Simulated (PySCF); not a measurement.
**[CF3]− (SMILES F[C-](F)F): FCI/STO-3G**

What is the energy change on altering one bond length of [CF3]− at FCI/STO-3G? The job is set up through a Python script.

Program for the calculation: PySCF 2.14.0.

19 further runs of the same task are left out: 7 that didn't finish, 12 set aside as unsound or not needed.

## (1) The structure to begin with

The species is [CF3]− (4 atoms), meant as a singlet with charge -1. SMILES: `F[C-](F)F`. The coordinates come from a PBE0-D4/def2-TZVPD relaxation.

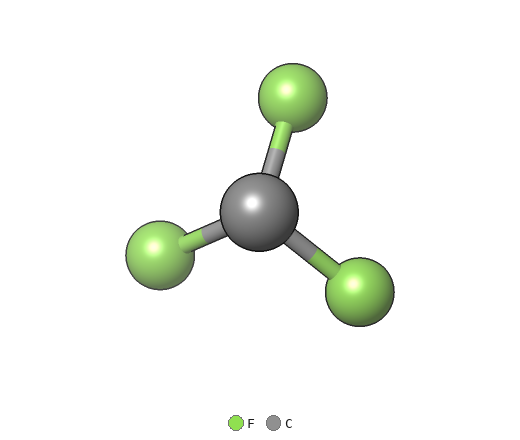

Viewed from a chosen angle; fluorine green, carbon grey.

## (2) The energy at FCI/STO-3G

Input file input.xyz:

```xyz
4
CF3
F     -1.222100     0.038800     0.331900
C     -0.066700    -0.100500    -0.481500
F      0.670200    -1.034400     0.293700
F      0.618700     1.096100    -0.144200
```

Input file run.py:

```python
# F[C-](F)F
from pyscf import gto, mcscf

mol = gto.M(
    atom='input.xyz',
    verbose=3,
    basis='sto-3g',
    charge=-1,
    spin=0,
    max_memory=1860,
)

calc0 = mol.RHF()
calc0.conv_tol = 1e-10
calc0.kernel()
if not calc0.converged:
    calc0 = calc0.newton().run(calc0.mo_coeff, calc0.mo_occ)

cas = mcscf.CASCI(calc0, calc0.mo_coeff.shape[-1] - 4, (mol.nelec[0] - 4, mol.nelec[1] - 4))  # full CI above the frozen core
cas.fix_spin_(ss=0.0)
cas.kernel()
etot = cas.e_tot
print('Final energy', etot)
```

Command:

```bash
$ OMP_NUM_THREADS=1 python run.py
```

Output:

```text
converged SCF energy = -331.316349577863
CASCI E = -331.417098144825  E(CI) = -142.537292312810  S^2 = 0.0000000
Final energy -331.41709814482476
```

It took 6.3 s on 1 thread of Intel Xeon Platinum 8488C (Sapphire Rapids), shared host; peak memory 0.18 GiB.

## (3) The distorted shape at the same level

Input file job.py:

```python
from pyscf import gto, mcscf

molecule = gto.Mole()
molecule.atom = '''
F     -4.929549     0.389214     2.471758
C     -0.126045    -0.189917    -0.909903
F      1.266494    -1.954733     0.555013
F      1.169174     2.071329    -0.272499
'''
molecule.charge = -1
molecule.unit = 'bohr'
molecule.verbose = 3
molecule.max_memory = 1860
molecule.basis = 'sto-3g'
molecule.build()

myscf = molecule.RHF()
myscf.conv_tol = 1e-10
myscf.kernel()
if not myscf.converged:
    myscf = myscf.newton().run(myscf.mo_coeff, myscf.mo_occ)

cas = mcscf.CASCI(myscf, myscf.mo_coeff.shape[-1] - 4, (molecule.nelec[0] - 4, molecule.nelec[1] - 4))  # full CI above the frozen core
cas.fix_spin_(ss=0.0)
cas.kernel()
etot = cas.e_tot
print(f'total energy: {etot:.8f} hartree')
```

Command:

```bash
$ OMP_NUM_THREADS=1 python job.py
```

Output:

```text
converged SCF energy = -331.041225328681
CASCI E = -331.264516117254  E(CI) = -127.068912687668  S^2 = 0.0000000
total energy: -331.26451612 hartree
```

Wall time 13 s (1 thread of Intel Xeon Platinum 8488C (Sapphire Rapids), shared host); peak memory 0.19 GiB.

## (4) Results

At FCI/STO-3G, 4 core orbitals frozen:

```
                                                              quantity          value
                                             first shape: total energy  -331.41710 Eh
                      first shape: HOMO energy (Hartree–Fock orbitals)        2.70 eV
                      first shape: LUMO energy (Hartree–Fock orbitals)       25.45 eV
    first shape: HOMO–LUMO gap (to an unbound level, set by the basis)       22.74 eV
              first shape: correlation energy (4 core orbitals frozen)     -100.7 mEh
                                         distorted shape: total energy  -331.26452 Eh
                  distorted shape: HOMO energy (Hartree–Fock orbitals)        6.17 eV
                  distorted shape: LUMO energy (Hartree–Fock orbitals)       11.70 eV
distorted shape: HOMO–LUMO gap (to an unbound level, set by the basis)        5.53 eV
          distorted shape: correlation energy (4 core orbitals frozen)     -223.3 mEh
     energy change with the F1–C2 bond stretched from 1.420 to 3.124 Å       4.152 eV
```

With the F1–C2 bond stretched from 1.420 to 3.124 Å the energy rises by 4.15 eV (96 kcal/mol). The first shape isn't relaxed at this level, so the change isn't measured from a minimum. The minimal basis adds a large error of its own. The HOMO (first shape) lies at positive energy, 2.70 eV: the electron is unbound at this level or held by a compact basis; values depend on the basis. The HOMO (distorted shape) lies at positive energy, 6.17 eV: the electron is unbound at this level or held by a compact basis; values depend on the basis.
